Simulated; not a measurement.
# Geometry relaxation, with input and output: C2H7B (part 2 of 2)

C2H7B; RHF/6-31G*. The input holds or restrains some coordinates. It belongs to a series of runs on one base structure; here: pulled along the bonds that form and break, towards end B.

Geometry of the input (Å):
```
B  0.0000  0.0000  0.0000
C  1.0599  0.0000  1.4549
H  0.0603  -0.3092  1.8254
H  1.8275  -0.7111  1.8254
H  1.2919  1.0203  1.8254
H  1.3894  0.0000  -0.0408
C  -1.3856  0.0000  -0.8000
H  -1.9458  -0.9305  -0.5708
H  -1.9898  0.8797  -0.4946
H  -1.1839  0.0508  -1.8903
```

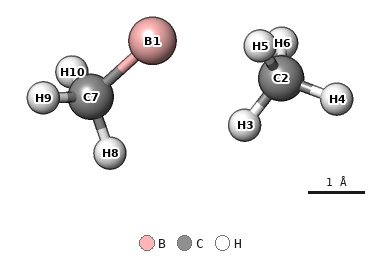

*The geometry at step 10 of the log (ball-and-stick view, seen at a tilt; atoms are numbered from 1 in the order of the input).*

## Trajectory as extended XYZ, continued
```
10
Properties=species:S:1:pos:R:3:forces:R:3 step=3 energy=-2834.38439
B    -0.2928   -0.0063   -0.2586    6.3087   0.1676  -1.1406
C     1.1914    0.0113    1.5428    1.3266  -0.2779  -3.5843
H     0.1162   -0.3008    1.8520    2.0821   0.3027  -1.4284
H     1.8544   -0.7297    1.8152    1.6465  -1.0449   2.5651
H     1.3014    1.0257    1.8334    0.7832   0.6122   0.8558
H     1.6117   -0.0071    0.1734   -1.8241   0.2509   6.1693
C    -1.4814    0.0060   -0.8512   -8.6014  -0.1604  -2.5766
H    -1.9585   -0.9268   -0.5760   -0.6873  -0.1940  -0.3075
H    -2.0095    0.8780   -0.5014   -0.7593   0.3146  -0.2501
H    -1.2090    0.0497   -1.8949   -0.2750   0.0291  -0.3026
10
Properties=species:S:1:pos:R:3:forces:R:3 step=4 energy=-2835.44152
B    -0.4142   -0.0044   -0.3958   12.5356   0.1923   2.6541
C     1.3080    0.0082    1.5223   -2.9742   0.9236  -3.5494
H     0.1469   -0.2959    1.8193    3.3758   0.4415  -1.6080
H     1.8801   -0.7445    1.8575    2.6093  -1.8889   3.0816
H     1.3149    1.0314    1.8432    1.1918   0.1764   0.8557
H     1.6804   -0.0008    0.3582   -2.0952   0.1700   3.8623
C    -1.5820    0.0041   -0.8861  -11.4807  -0.0876  -4.2875
H    -1.9722   -0.9340   -0.5793   -1.2261  -0.8102  -0.2249
H    -2.0232    0.8855   -0.5036   -1.2905   0.8547  -0.1200
H    -1.2148    0.0503   -1.9011   -0.6459   0.0282  -0.6638
10
Properties=species:S:1:pos:R:3:forces:R:3 step=5 energy=-2837.40446
B    -0.3627   -0.0010   -0.4953    1.4269   0.1691  -1.2584
C     1.3494    0.0193    1.5594   -1.7624  -0.9706  -2.1593
H     0.2310   -0.2856    1.8050    2.4931   0.2705  -1.4562
H     1.9308   -0.7751    1.9158    1.3006  -0.2116   2.4109
H     1.3413    1.0354    1.8668    1.2647   0.5765   1.1702
H     1.7492   -0.0003    0.4863   -1.9717   0.2318   1.9277
C    -1.7589    0.0043   -0.9683    1.6662  -0.1710   0.9964
H    -2.0195   -0.9492   -0.5922   -1.5766  -0.9186  -0.2768
H    -2.0740    0.9015   -0.5157   -1.6267   0.9786  -0.1462
H    -1.2629    0.0507   -1.9273   -1.2142   0.0454  -1.2082
10
Properties=species:S:1:pos:R:3:forces:R:3 step=6 energy=-2838.32453
B    -0.3243    0.0060   -0.6855    1.5792   0.0760  -0.6372
C     1.3483    0.0189    1.6369    1.4314  -1.0437  -3.2378
H     0.3286   -0.2829    1.7701   -0.4220  -0.3769  -0.6261
H     1.9652   -0.7812    2.0004    0.5312   0.5644   1.8878
H     1.3754    1.0425    1.9171    1.0245   0.5132   1.2111
H     1.7570   -0.0134    0.5559   -1.8414   0.2991   1.9336
C    -1.7786    0.0073   -0.9732    1.4906  -0.1743   1.3766
H    -2.0470   -0.9704   -0.5881   -1.1537   0.1059  -0.5095
H    -2.1103    0.9227   -0.5078   -1.1477  -0.0029  -0.4880
H    -1.3904    0.0505   -1.9912   -1.4922   0.0392  -0.9105
10
Properties=species:S:1:pos:R:3:forces:R:3 step=7 energy=-2839.08115
B    -0.3255    0.1105   -0.6614    1.0185   0.3766  -0.4306
C     1.4086   -0.0142    1.6352    1.2779  -0.6987  -0.8023
H     0.4147   -0.3648    1.8026   -0.6247  -0.4008  -0.1957
H     2.0841   -0.7190    2.1403   -0.0738   1.0583   0.6550
H     1.4025    1.0399    1.8953    0.6960  -0.2157   0.5350
H     1.6920   -0.0905    0.5773   -0.5551   0.1045   0.8358
C    -1.7829    0.0180   -0.9856    1.0037   0.3423   1.1158
H    -2.0950   -0.9606   -0.6305   -0.8721   0.2142  -0.4700
H    -2.2623    0.9363   -0.6195   -0.5225  -0.7124  -0.6194
H    -1.4123    0.0445   -2.0190   -1.3477  -0.0681  -0.6235
10
Properties=species:S:1:pos:R:3:forces:R:3 step=8 energy=-2839.50836
B    -0.2860    0.2171   -0.6208    0.8893   0.6026  -0.3617
C     1.4427   -0.0430    1.6585    1.9216  -1.1484  -1.2436
H     0.4588   -0.4558    1.7787   -0.3228  -0.1499   0.1158
H     2.1529   -0.6237    2.2922   -0.6066   0.8590  -0.2068
H     1.4268    1.0161    1.8685    0.1458   0.0459   0.2905
H     1.7511   -0.1680    0.5738   -0.4284   0.1570   2.0056
C    -1.7328    0.0362   -0.9674   -1.9100   0.7256   0.2803
H    -2.1616   -0.9303   -0.6814   -0.0562   0.3690  -0.1372
H    -2.4179    0.9152   -0.7290    0.9570  -1.3778  -0.3421
H    -1.5103    0.0363   -2.0384   -0.5895  -0.0829  -0.4007
10
Properties=species:S:1:pos:R:3:forces:R:3 step=9 energy=-2839.78382
B    -0.2157    0.4041   -0.6146   -1.0416   0.3373  -0.9197
C     1.4410   -0.0768    1.6431    1.0504  -0.6887  -0.3848
H     0.4662   -0.5253    1.7662   -0.1751  -0.0789   0.1171
H     2.1415   -0.5703    2.3287   -0.2447   0.3160  -0.1183
H     1.3796    0.9849    1.8372    0.0630   0.0325   0.0686
H     1.7586   -0.2211    0.5941   -0.0500   0.1006   1.1873
C    -1.7137    0.0493   -0.9845    0.3824   0.3709   0.1458
H    -2.1012   -0.8951   -0.6088   -0.0182   0.0962   0.0915
H    -2.4044    0.8798   -0.7558    0.2999  -0.4634  -0.0538
H    -1.6281   -0.0295   -2.0710   -0.2662  -0.0227  -0.1337
10
Properties=species:S:1:pos:R:3:forces:R:3 step=10 energy=-2839.86257
B    -0.1625    0.5103   -0.6937   -0.8766   0.3512  -0.9173
C     1.3905   -0.0821    1.6079    0.6652  -0.4715  -0.1129
H     0.3712   -0.4497    1.6702    0.0088  -0.0246   0.1155
H     2.0114   -0.6411    2.3134   -0.1532   0.1606  -0.1373
H     1.4094    0.9729    1.8515    0.0016  -0.0106  -0.0097
H     1.7469   -0.2072    0.5762   -0.0027   0.0080   0.9428
C    -1.6521    0.0449   -0.9593    0.3675   0.0717   0.0025
H    -1.9353   -0.9037   -0.4975   -0.0011   0.1932  -0.0334
H    -2.3662    0.8303   -0.6843    0.1414  -0.2405  -0.0009
H    -1.6894   -0.0747   -2.0499   -0.1508  -0.0377   0.1508
10
Properties=species:S:1:pos:R:3:forces:R:3 step=11 energy=-2839.94020
B    -0.0893    0.6198   -0.8050   -0.8442   0.2076  -0.7879
C     1.3181   -0.0984    1.5738    0.6838  -0.2383  -0.0535
H     0.3058   -0.4713    1.6456   -0.1399  -0.0511   0.0085
H     1.9323   -0.6245    2.3001   -0.0317   0.0047  -0.0115
H     1.3354    0.9625    1.7916   -0.0260  -0.0111  -0.0331
H     1.7079   -0.2495    0.5604   -0.0977  -0.0033   0.7534
C    -1.5696    0.0574   -0.9269    0.1471  -0.3516  -0.4505
H    -1.7643   -0.8896   -0.4012    0.1468   0.3694  -0.2137
H    -2.2974    0.7946   -0.5897    0.0363   0.0421   0.0755
H    -1.7551   -0.1011   -2.0142    0.1254   0.0315   0.7128
10
Properties=species:S:1:pos:R:3:forces:R:3 step=12 energy=-2839.96851
B    -0.0598    0.6960   -0.8443   -0.5135   0.3527  -0.8182
C     1.2479   -0.1038    1.5314    0.5484  -0.2293   0.0410
H     0.2204   -0.4352    1.5961   -0.1059  -0.0385   0.0486
H     1.8341   -0.6399    2.2726   -0.0342   0.0013  -0.0076
H     1.3043    0.9605    1.7259   -0.0089  -0.0407  -0.0227
H     1.6399   -0.2917    0.5288   -0.0265  -0.0062   0.6100
C    -1.4985    0.0586   -0.8984    0.1308   0.0383   0.1334
H    -1.5724   -0.8765   -0.3477   -0.0377  -0.0382  -0.0203
H    -2.2289    0.7590   -0.4888    0.0242  -0.0291   0.0008
H    -1.7630   -0.1270   -1.9409    0.0232  -0.0102   0.0351
10
Properties=species:S:1:pos:R:3:forces:R:3 step=13 energy=-2839.98117
B    -0.0312    0.6955   -0.8875   -0.4447   0.3162  -0.7580
C     1.2183   -0.0980    1.5177    0.4557  -0.2549   0.0547
H     0.1830   -0.4078    1.5796   -0.0670  -0.0207   0.0351
H     1.7834   -0.6278    2.2790   -0.0115   0.0084  -0.0152
H     1.2934    0.9689    1.6850   -0.0004  -0.0103   0.0040
H     1.6188   -0.3175    0.5253   -0.0296  -0.0137   0.5767
C    -1.4667    0.0530   -0.8790    0.1091   0.0007   0.0636
H    -1.5139   -0.9086   -0.3748    0.0029  -0.0523   0.0095
H    -2.1745    0.7278   -0.3976   -0.0178   0.0169   0.0155
H    -1.7866   -0.0854   -1.9130    0.0033   0.0097   0.0140
10
Properties=species:S:1:pos:R:3:forces:R:3 step=14 energy=-2839.99844
B     0.0172    0.7228   -0.9665   -0.4661   0.2067  -0.6156
C     1.1534   -0.0910    1.4889    0.3933  -0.2569   0.0533
H     0.1049   -0.3578    1.5710    0.0616   0.0211  -0.0214
H     1.6975   -0.6018    2.2780    0.0028   0.0175  -0.0213
H     1.2738    0.9811    1.6026   -0.0109  -0.0966  -0.0178
H     1.5552   -0.3854    0.5120   -0.1354   0.0632   0.6300
C    -1.4009    0.0449   -0.8429   -0.1460   0.0305  -0.0295
H    -1.3756   -0.9606   -0.4119   -0.0073   0.2107  -0.1312
H    -2.0784    0.6660   -0.2396    0.2127  -0.1806  -0.1528
H    -1.8233   -0.0183   -1.8571    0.0954  -0.0155   0.3064
10
Properties=species:S:1:pos:R:3:forces:R:3 step=15 energy=-2840.00413
B     0.0430    0.7151   -1.0041   -0.4021   0.1803  -0.5881
C     1.1213   -0.0814    1.4806    0.3350  -0.2748   0.0950
H     0.0669   -0.3167    1.5801    0.0661   0.0164  -0.0264
H     1.6569   -0.5735    2.2877    0.0109   0.0248  -0.0510
H     1.2703    0.9901    1.5475   -0.0038  -0.0637   0.0070
H     1.5072   -0.4255    0.5146   -0.1066   0.0587   0.5941
C    -1.3668    0.0349   -0.8315   -0.2349   0.0078  -0.1246
H    -1.3210   -1.0042   -0.4883    0.0026   0.2592  -0.0959
H    -1.9935    0.6088   -0.1339    0.1846  -0.1856  -0.1898
H    -1.8604    0.0526   -1.8180    0.1482  -0.0230   0.3796
10
Properties=species:S:1:pos:R:3:forces:R:3 step=16 energy=-2840.01224
B     0.0479    0.7335   -1.0093   -0.3686   0.2061  -0.6061
C     1.1002   -0.0730    1.4788    0.3280  -0.3233   0.0574
H     0.0398   -0.2553    1.5996   -0.0050  -0.0030   0.0371
H     1.6322   -0.5642    2.2867    0.0014  -0.0060   0.0042
H     1.3002    0.9897    1.5070    0.0123   0.0025  -0.0003
H     1.4456   -0.4697    0.5196   -0.0357   0.0857   0.5220
C    -1.3482    0.0290   -0.8324    0.0891   0.0477   0.0054
H    -1.2657   -1.0193   -0.5529    0.0114  -0.0085  -0.0104
H    -1.9486    0.5404   -0.0804   -0.0067  -0.0004   0.0140
H    -1.8795    0.0890   -1.7822   -0.0262  -0.0008  -0.0234
```

## Summary

| quantity | value |
| --- | --- |
| outcome | converged under the restraints of the input |
| total energy | −2840.0122 eV |
| mean-field energy | −2840.0122 eV |
| largest force (length of the vector) at the end, held atoms and coordinates included | 0.739 eV/Å |
| wall time | 9.3 s |
| peak memory | 0.12 GiB |

Hardware: one thread of Intel Xeon 6975P-C (Granite Rapids). The host was shared, and the program was a development build.
